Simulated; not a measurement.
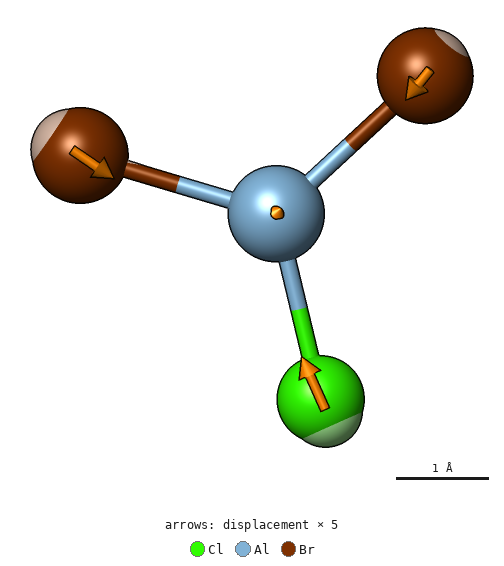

This is a relaxation of AlBr₂Cl (coarse preliminary run). The starting structure is drawn faded, the final one solid; orange arrows show the displacements, 5 times their true length. The two geometries are superimposed by the best rigid fit.

The picture is a ball-and-stick view, seen face on.

The start comes from a force field.

The calculation used an electronic-structure code, RKS PBE-D4/def2-SVP. Set-up: force threshold 0.03 eV/Å; at most 200 steps.

### What happened in the run?

Over 2 geometry steps the energy falls by 24.3 kJ/mol. The largest force component goes from 1.6 to 0.03 eV/Å. The largest move after the best rigid fit is that of the Cl atom, 0.13 Å. By element the largest moves are Cl 0.13 Å, Br 0.12 Å, Al 0.03 Å. Among the contacts that change: Al–Cl 2.212 → 2.095 Å, Al–Br 2.359 → 2.245 Å. Among the angles between lasting bonds that change: Cl–Al–Br 122.1° → 119.6°. The run took of the order of 10 core-seconds on a shared host.
